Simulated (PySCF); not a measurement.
**C₄H₉B: core binding energies at several levels of theory**

Aim: compute the core binding energies of C₄H₉B (`C=C(C)BC`) at several levels, and see how far they spread and what each costs.

Programs: PySCF 2.14.0, with density-fitted response routines of our own. Each step states its level of theory. These are calculated values for one molecule in the gas phase, unless marked as measured. Atoms are numbered from 0 throughout.

## Step 1: The molecule as given

14 atoms, charge 0, multiplicity 1; geometry from: GFN2-xTB. The atoms were then displaced at random by about 0.01 Å, so the start is not that level's minimum.

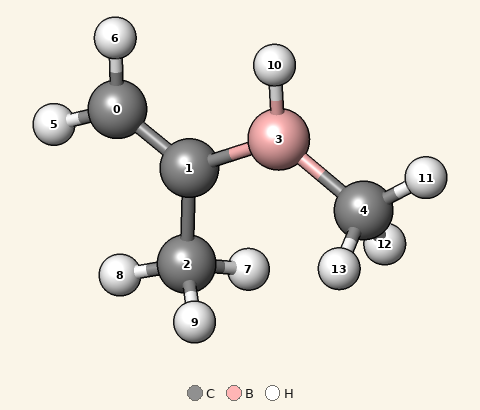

As it starts; carbon grey, boron pink, hydrogen white, atoms numbered.

## Step 2: Relaxing the molecule at PBE0-D3(BJ)/def2-SVP

Job settings and geometry (Å):

```
{"job": {"xc": "PBE0", "basis": "def2-SVP", "d3": "d3bj", "grid": 1, "shake": 0.01, "kind": "geom"}, "charge": 0, "multiplicity": 1}
C     -1.620800     1.220410     0.195160
C     -0.667430     0.335240     0.269290
C     -1.037760    -1.112710     0.449850
B      0.863630     0.775430     0.171870
C      1.985960    -0.292140     0.269200
H     -2.691110     0.985400     0.253080
H     -1.419570     2.291250     0.055010
H     -0.649000    -1.688280    -0.395820
H     -2.094480    -1.245020     0.571330
H     -0.536710    -1.506040     1.361140
H      1.067220     1.910740     0.062930
H      2.969330     0.097570    -0.005560
H      1.765130    -1.175660    -0.309370
H      2.058430    -0.611270     1.324170
```

Command:

```console
$ OMP_NUM_THREADS=1 python probes_run.py task.json out
```

One launch serves the whole session: the jobs run in the order shown.

Standard output:

```text
step   0  E = -182.30269031  max force = 0.050022
step   1  E = -182.30907738  max force = 0.008313
step   2  E = -182.30945810  max force = 0.001481
step   3  E = -182.30948877  max force = 0.001971
step   4  E = -182.30952850  max force = 0.000731
step   5  E = -182.30954776  max force = 0.000557
step   6  E = -182.30957371  max force = 0.000653
step   7  E = -182.30960081  max force = 0.001382
step   8  E = -182.30961589  max force = 0.001390
step   9  E = -182.30963965  max force = 0.000792
step  10  E = -182.30967381  max force = 0.000768
step  11  E = -182.30971588  max force = 0.001410
step  12  E = -182.30977540  max force = 0.002570
step  13  E = -182.30983157  max force = 0.002608
step  14  E = -182.30990535  max force = 0.001714
step  15  E = -182.30994000  max force = 0.000763
step  16  E = -182.30995233  max force = 0.000635
step  17  E = -182.30996166  max force = 0.000262
optimisation converged
```

It took 77 s on 1 thread of Arm Neoverse V2, shared host; peak memory 0.48 GiB.

The steps of the relaxation:

| step | energy from step 0 (eV) | largest force component (eV/Å) |
| --- | --- | --- |
| 0 | 0.0000 | 2.5722 |
| 1 | -0.1738 | 0.4275 |
| 2 | -0.1842 | 0.0762 |
| 3 | -0.1850 | 0.1014 |
| 4 | -0.1861 | 0.0376 |
| 5 | -0.1866 | 0.0286 |
| 6 | -0.1873 | 0.0336 |
| 7 | -0.1880 | 0.0711 |
| 8 | -0.1885 | 0.0715 |
| 9 | -0.1891 | 0.0407 |
| 10 | -0.1900 | 0.0395 |
| 11 | -0.1912 | 0.0725 |
| 12 | -0.1928 | 0.1322 |
| 13 | -0.1943 | 0.1341 |
| 14 | -0.1963 | 0.0881 |
| 15 | -0.1973 | 0.0392 |
| 16 | -0.1976 | 0.0327 |
| 17 | -0.1979 | 0.0135 |

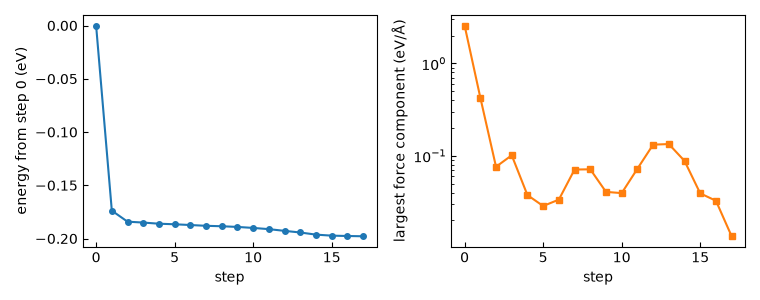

Energy and largest force along the relaxation.

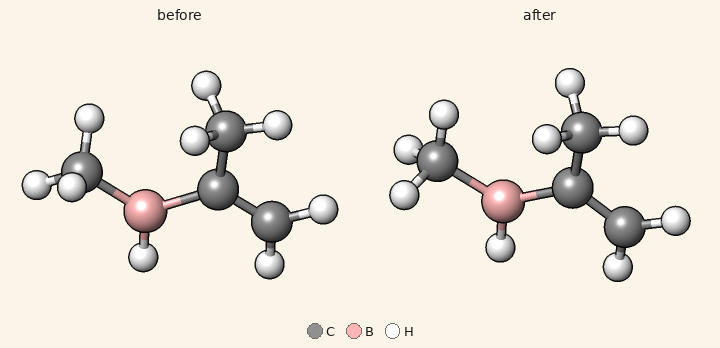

Before and after, at one scale.

Distances of close pairs at the start and the end, largest changes first:

| bond | before (Å) | after (Å) | change (Å) |
| --- | --- | --- | --- |
| B3–H10 | 1.159 | 1.216 | +0.057 |
| C0–C1 | 1.303 | 1.348 | +0.045 |
| C1–B3 | 1.596 | 1.558 | -0.038 |
| C2–H8 | 1.072 | 1.101 | +0.029 |
| C4–H12 | 1.079 | 1.100 | +0.021 |
| B3–C4 | 1.552 | 1.564 | +0.012 |
| C2–H9 | 1.112 | 1.102 | -0.009 |
| C4–H11 | 1.093 | 1.102 | +0.009 |

The final coordinates are the input of the step that follows.

| at the end point | value |
| --- | --- |
| point group (found at 0.08 Å tolerance) | C1 |
| rotational constants (GHz, main isotopes) | 8.070, 3.493, 2.513 |
| dipole moment (D) | 0.68 |

## Step 3: Core holes by ΔSCF: SCAN, X2C

Job settings and geometry (Å):

```
{"job": {"kind": "xps"}, "charge": 0, "multiplicity": 1}
C     -1.564114     1.260399     0.376261
C     -0.650974     0.268364     0.362036
C     -1.045808    -1.158442     0.624957
B      0.824437     0.660470     0.049330
C      2.015837    -0.351030    -0.006649
H     -2.628002     1.079256     0.577245
H     -1.268855     2.296138     0.183264
H     -0.824078    -1.796504    -0.246672
H     -2.116716    -1.262588     0.856442
H     -0.472846    -1.581206     1.466510
H      1.055554     1.840615    -0.129945
H      2.691121    -0.143710    -0.852883
H      1.739927    -1.415664    -0.012283
H      2.630829    -0.170056     0.896892
```

Method: delta-SCF UKS SCAN, pcX-2 on the ionised atom, pcseg-1 elsewhere, spin-free X2C.

Standard output:

```text
ground state, core basis on atom 0 (C), 146 functions
  cycle   1  E = -182.53062417  |g| = 5.38e-01
  cycle   2  E = -182.47375410  |g| = 6.87e-01
  cycle   3  E = -182.60867475  |g| = 1.26e-01
  cycle   4  E = -182.61232185  |g| = 5.51e-02
  cycle   5  E = -182.61313295  |g| = 1.14e-02
  cycle   6  E = -182.61316319  |g| = 4.71e-03
  cycle   7  E = -182.61316967  |g| = 1.03e-03
  cycle   8  E = -182.61316907  |g| = 2.62e-04
  E(ground) = -182.62168391 Eh
hole in C 1s of atom 0
  cycle   1  E = -171.35896156  |g| = 1.50e+00
  cycle   2  E = -170.49044357  |g| = 1.91e+00
  cycle   3  E = -171.86536231  |g| = 4.08e-01
  cycle   4  E = -171.92038762  |g| = 2.24e-01
  cycle   5  E = -171.94622198  |g| = 5.57e-02
  cycle   6  E = -171.94767755  |g| = 2.29e-02
  cycle   7  E = -171.94793649  |g| = 9.20e-03
  cycle   8  E = -171.94799753  |g| = 2.49e-03
  cycle   9  E = -171.94801041  |g| = 1.66e-03
  cycle  10  E = -171.94801495  |g| = 6.73e-04
  cycle  11  E = -171.94801531  |g| = 2.91e-04
  E(ion) = -171.95588930 Eh   <S^2> = 0.7939   hole on atom = 1.000   binding energy = 290.231 eV
ground state, core basis on atom 1 (C), 146 functions
  cycle   1  E = -182.61365209  |g| = 6.25e-02
  cycle   2  E = -182.61279223  |g| = 6.24e-02
  cycle   3  E = -182.61335933  |g| = 4.24e-02
  cycle   4  E = -182.61387744  |g| = 5.43e-03
  cycle   5  E = -182.61388699  |g| = 5.35e-04
  cycle   6  E = -182.61388592  |g| = 2.21e-04
  E(ground) = -182.62245169 Eh
hole in C 1s of atom 1
  cycle   1  E = -171.37535703  |g| = 1.51e+00
  cycle   2  E = -170.48007988  |g| = 1.96e+00
  cycle   3  E = -171.82514808  |g| = 5.23e-01
  cycle   4  E = -171.90036448  |g| = 3.03e-01
  cycle   5  E = -171.95216381  |g| = 6.70e-02
  cycle   6  E = -171.95441941  |g| = 1.69e-02
  cycle   7  E = -171.95460247  |g| = 8.94e-03
  cycle   8  E = -171.95469121  |g| = 3.88e-03
  cycle   9  E = -171.95473883  |g| = 2.85e-03
  cycle  10  E = -171.95475996  |g| = 1.89e-03
  cycle  11  E = -171.95477044  |g| = 8.60e-04
  cycle  12  E = -171.95477300  |g| = 4.22e-04
  E(ion) = -171.96256685 Eh   <S^2> = 0.8114   hole on atom = 1.000   binding energy = 290.070 eV
ground state, core basis on atom 2 (C), 146 functions
  cycle   1  E = -182.61186022  |g| = 5.81e-02
  cycle   2  E = -182.61171986  |g| = 2.94e-02
  cycle   3  E = -182.61160559  |g| = 3.46e-02
  cycle   4  E = -182.61192233  |g| = 8.85e-03
  cycle   5  E = -182.61194405  |g| = 2.97e-04
  cycle   6  E = -182.61194547  |g| = 8.60e-05
  E(ground) = -182.62011003 Eh
hole in C 1s of atom 2
  cycle   1  E = -171.37236052  |g| = 1.50e+00
  cycle   2  E = -170.74339634  |g| = 1.78e+00
  cycle   3  E = -171.85249701  |g| = 4.06e-01
  cycle   4  E = -171.86577535  |g| = 3.33e-01
  cycle   5  E = -171.93051784  |g| = 5.14e-02
  cycle   6  E = -171.93172865  |g| = 1.53e-02
  cycle   7  E = -171.93186399  |g| = 5.38e-03
  cycle   8  E = -171.93188490  |g| = 1.46e-03
  cycle   9  E = -171.93188690  |g| = 9.72e-04
  cycle  10  E = -171.93188834  |g| = 4.97e-04
  E(ion) = -171.93912328 Eh   <S^2> = 0.7679   hole on atom = 1.000   binding energy = 290.644 eV
ground state, core basis on atom 3 (B), 146 functions
  cycle   1  E = -182.60454321  |g| = 4.85e-02
  cycle   2  E = -182.60437591  |g| = 3.26e-02
  cycle   3  E = -182.60445952  |g| = 2.79e-02
  cycle   4  E = -182.60467823  |g| = 9.65e-03
  cycle   5  E = -182.60470428  |g| = 7.39e-04
  cycle   6  E = -182.60470354  |g| = 1.86e-04
  E(ground) = -182.61425515 Eh
hole in B 1s of atom 3
  cycle   1  E = -175.00974178  |g| = 1.16e+00
  cycle   2  E = -173.56450711  |g| = 1.86e+00
  cycle   3  E = -175.26326312  |g| = 4.92e-01
  cycle   4  E = -175.32383814  |g| = 3.90e-01
  cycle   5  E = -175.42580832  |g| = 9.07e-02
  cycle   6  E = -175.43111292  |g| = 4.13e-02
  cycle   7  E = -175.43225930  |g| = 1.91e-02
  cycle   8  E = -175.43258908  |g| = 1.30e-02
  cycle   9  E = -175.43283911  |g| = 1.05e-02
  cycle  10  E = -175.43305424  |g| = 9.19e-03
  cycle  11  E = -175.43330328  |g| = 6.10e-03
  cycle  12  E = -175.43339297  |g| = 2.68e-03
  cycle  13  E = -175.43340714  |g| = 1.53e-03
  cycle  14  E = -175.43340986  |g| = 9.29e-04
  cycle  15  E = -175.43341176  |g| = 5.11e-04
  cycle  16  E = -175.43341257  |g| = 3.30e-04
  E(ion) = -175.44289498 Eh   <S^2> = 1.0003   hole on atom = 1.000   binding energy = 195.143 eV
ground state, core basis on atom 4 (C), 146 functions
  cycle   1  E = -182.61107849  |g| = 5.68e-02
  cycle   2  E = -182.61101517  |g| = 2.03e-02
  cycle   3  E = -182.61092354  |g| = 2.64e-02
  cycle   4  E = -182.61111544  |g| = 6.83e-03
  cycle   5  E = -182.61113021  |g| = 3.49e-04
  E(ground) = -182.61969452 Eh
hole in C 1s of atom 4
  cycle   1  E = -171.39601726  |g| = 1.50e+00
  cycle   2  E = -170.80034814  |g| = 1.72e+00
  cycle   3  E = -171.85192949  |g| = 4.33e-01
  cycle   4  E = -171.85569192  |g| = 3.79e-01
  cycle   5  E = -171.95325093  |g| = 6.32e-02
  cycle   6  E = -171.95548421  |g| = 2.66e-02
  cycle   7  E = -171.95583165  |g| = 9.68e-03
  cycle   8  E = -171.95588670  |g| = 2.59e-03
  cycle   9  E = -171.95589131  |g| = 8.46e-04
  cycle  10  E = -171.95589108  |g| = 3.94e-04
  E(ion) = -171.96318422 Eh   <S^2> = 0.7655   hole on atom = 1.000   binding energy = 289.978 eV
```

It took 36 s on 1 thread of Arm Neoverse V2, shared host; peak memory 0.52 GiB.

The holes in one table. −ε is the ground-state orbital energy:

| hole | stands for | environment | ΔSCF (eV) | −ε (eV) | ⟨S²⟩ |
| --- | --- | --- | --- | --- | --- |
| C1s on C0 | C0 | terminal =CH2 carbon | 290.23 | 273.9 | 0.794 |
| C1s on C1 | C1 | fully substituted alkene carbon | 290.07 | 273.5 | 0.811 |
| C1s on C2 | C2 | allylic methyl carbon | 290.64 | 273.5 | 0.768 |
| B1s on B3 | B3 | boron bonded to 2 C, H | 195.14 (doubtful) | 179.7 | 1.000 |
| C1s on C4 | C4 | methyl carbon bonded to B | 289.98 | 272.8 | 0.766 |

Doubtful: the ion did not converge, its hole moved, or its ⟨S²⟩ is well above 0.75.

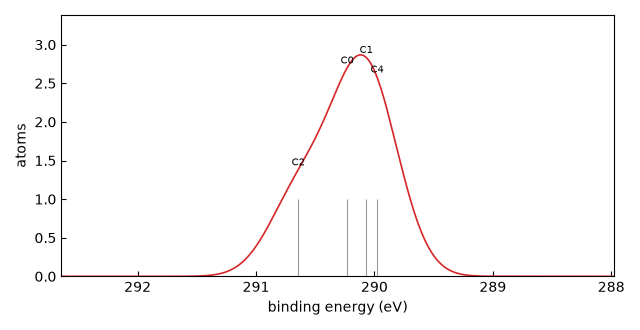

The C1s photoelectron lines, weighted by the number of atoms. Lines are broadened to a width of 0.60 eV (Gaussian).

## Step 4: X-ray photoelectron lines: B3LYP, X2C

Settings changed since step 3:

```diff
@@ -1,2 +1,2 @@
-{"job": {"kind": "xps"}, "charge": 0, "multiplicity": 1}
+{"job": {"kind": "xps", "xc": "B3LYP"}, "charge": 0, "multiplicity": 1}
 C     -1.564114     1.260399     0.376261
```

With the program's defaults for keys left out, this is: delta-SCF UKS B3LYP, pcX-2 on the ionised atom, pcseg-1 elsewhere, spin-free X2C.

Standard output:

```text
ground state, core basis on atom 0 (C), 146 functions
  cycle   1  E = -182.68102061  |g| = 4.34e-01
  cycle   2  E = -182.66289972  |g| = 5.06e-01
  cycle   3  E = -182.73371683  |g| = 6.68e-02
  cycle   4  E = -182.73446004  |g| = 4.03e-02
  cycle   5  E = -182.73487277  |g| = 6.37e-03
  cycle   6  E = -182.73488468  |g| = 1.62e-03
  cycle   7  E = -182.73488599  |g| = 3.43e-04
  E(ground) = -182.73496063 Eh
hole in C 1s of atom 0
  cycle   1  E = -171.48425888  |g| = 1.51e+00
  cycle   2  E = -170.80243121  |g| = 1.84e+00
  cycle   3  E = -172.01275052  |g| = 3.29e-01
  cycle   4  E = -172.04843873  |g| = 1.72e-01
  cycle   5  E = -172.06320642  |g| = 3.18e-02
  cycle   6  E = -172.06375800  |g| = 9.97e-03
  cycle   7  E = -172.06382142  |g| = 3.63e-03
  cycle   8  E = -172.06384611  |g| = 1.52e-03
  cycle   9  E = -172.06385508  |g| = 8.89e-04
  cycle  10  E = -172.06385612  |g| = 3.14e-04
  E(ion) = -172.06387199 Eh   <S^2> = 0.7738   hole on atom = 1.000   binding energy = 290.375 eV
ground state, core basis on atom 1 (C), 146 functions
  cycle   1  E = -182.73516756  |g| = 4.29e-02
  cycle   2  E = -182.73504629  |g| = 2.69e-02
  cycle   3  E = -182.73507212  |g| = 2.46e-02
  cycle   4  E = -182.73522647  |g| = 3.61e-03
  cycle   5  E = -182.73523053  |g| = 1.31e-04
  E(ground) = -182.73509333 Eh
hole in C 1s of atom 1
  cycle   1  E = -171.50228674  |g| = 1.52e+00
  cycle   2  E = -170.75884586  |g| = 1.90e+00
  cycle   3  E = -171.99157208  |g| = 4.20e-01
  cycle   4  E = -172.04488821  |g| = 2.25e-01
  cycle   5  E = -172.07119901  |g| = 3.76e-02
  cycle   6  E = -172.07190770  |g| = 9.03e-03
  cycle   7  E = -172.07197202  |g| = 3.78e-03
  cycle   8  E = -172.07200333  |g| = 1.86e-03
  cycle   9  E = -172.07201980  |g| = 1.02e-03
  cycle  10  E = -172.07202076  |g| = 4.30e-04
  E(ion) = -172.07190574 Eh   <S^2> = 0.7747   hole on atom = 1.000   binding energy = 290.160 eV
ground state, core basis on atom 2 (C), 146 functions
  cycle   1  E = -182.73351254  |g| = 4.26e-02
  cycle   2  E = -182.73349167  |g| = 1.68e-02
  cycle   3  E = -182.73350549  |g| = 1.48e-02
  cycle   4  E = -182.73355410  |g| = 3.50e-03
  cycle   5  E = -182.73355695  |g| = 1.99e-04
  E(ground) = -182.73343059 Eh
hole in C 1s of atom 2
  cycle   1  E = -171.49662275  |g| = 1.51e+00
  cycle   2  E = -171.01600718  |g| = 1.70e+00
  cycle   3  E = -172.00381102  |g| = 3.12e-01
  cycle   4  E = -172.02218956  |g| = 2.20e-01
  cycle   5  E = -172.04778874  |g| = 2.84e-02
  cycle   6  E = -172.04817639  |g| = 7.38e-03
  cycle   7  E = -172.04821059  |g| = 1.85e-03
  cycle   8  E = -172.04821362  |g| = 8.53e-04
  cycle   9  E = -172.04821492  |g| = 4.02e-04
  E(ion) = -172.04809342 Eh   <S^2> = 0.7597   hole on atom = 1.000   binding energy = 290.763 eV
ground state, core basis on atom 3 (B), 146 functions
  cycle   1  E = -182.72819278  |g| = 3.21e-02
  cycle   2  E = -182.72819634  |g| = 9.75e-03
  cycle   3  E = -182.72819945  |g| = 8.85e-03
  cycle   4  E = -182.72822146  |g| = 2.30e-03
  cycle   5  E = -182.72822390  |g| = 3.50e-04
  E(ground) = -182.72795351 Eh
hole in B 1s of atom 3
  cycle   1  E = -175.11920452  |g| = 1.17e+00
  cycle   2  E = -173.88084365  |g| = 1.78e+00
  cycle   3  E = -175.39804778  |g| = 4.72e-01
  cycle   4  E = -175.49831904  |g| = 2.66e-01
  cycle   5  E = -175.54089027  |g| = 5.73e-02
  cycle   6  E = -175.54263188  |g| = 2.65e-02
  cycle   7  E = -175.54308258  |g| = 6.99e-03
  cycle   8  E = -175.54317499  |g| = 4.44e-03
  cycle   9  E = -175.54325240  |g| = 3.22e-03
  cycle  10  E = -175.54334681  |g| = 1.96e-03
  cycle  11  E = -175.54336156  |g| = 7.79e-04
  cycle  12  E = -175.54336231  |g| = 2.21e-04
  E(ion) = -175.54319020 Eh   <S^2> = 0.8241   hole on atom = 1.000   binding energy = 195.507 eV
ground state, core basis on atom 4 (C), 146 functions
  cycle   1  E = -182.73295205  |g| = 4.15e-02
  cycle   2  E = -182.73294311  |g| = 1.21e-02
  cycle   3  E = -182.73294087  |g| = 1.22e-02
  cycle   4  E = -182.73297862  |g| = 2.21e-03
  cycle   5  E = -182.73297974  |g| = 2.39e-04
  E(ground) = -182.73309392 Eh
hole in C 1s of atom 4
  cycle   1  E = -171.52071045  |g| = 1.51e+00
  cycle   2  E = -171.10490396  |g| = 1.64e+00
  cycle   3  E = -172.02829235  |g| = 3.00e-01
  cycle   4  E = -172.04333926  |g| = 2.16e-01
  cycle   5  E = -172.07191201  |g| = 3.20e-02
  cycle   6  E = -172.07239706  |g| = 1.37e-02
  cycle   7  E = -172.07249617  |g| = 2.14e-03
  cycle   8  E = -172.07250018  |g| = 8.18e-04
  cycle   9  E = -172.07250046  |g| = 3.99e-04
  E(ion) = -172.07263517 Eh   <S^2> = 0.7591   hole on atom = 1.000   binding energy = 290.086 eV
```

It took 33 s on 1 thread of Arm Neoverse V2, shared host; peak memory 0.58 GiB.

Binding energies by hole, beside the orbital energy of the ground state; the difference holds orbital relaxation and, for a density functional, its self-interaction error:

| hole | stands for | environment | ΔSCF (eV) | −ε (eV) | ⟨S²⟩ |
| --- | --- | --- | --- | --- | --- |
| C1s on C0 | C0 | terminal =CH2 carbon | 290.38 | 277.2 | 0.774 |
| C1s on C1 | C1 | fully substituted alkene carbon | 290.16 | 276.8 | 0.775 |
| C1s on C2 | C2 | allylic methyl carbon | 290.76 | 276.9 | 0.760 |
| B1s on B3 | B3 | boron bonded to 2 C, H | 195.51 | 183.3 | 0.824 |
| C1s on C4 | C4 | methyl carbon bonded to B | 290.09 | 276.2 | 0.759 |

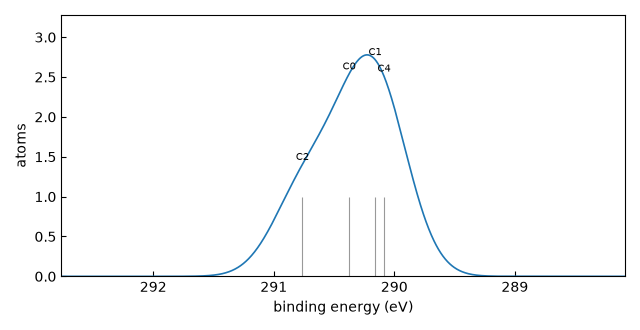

The C1s photoelectron lines, weighted by the number of atoms. Lines are broadened to a width of 0.60 eV (Gaussian).

(Part 1 of 3 ends here.)
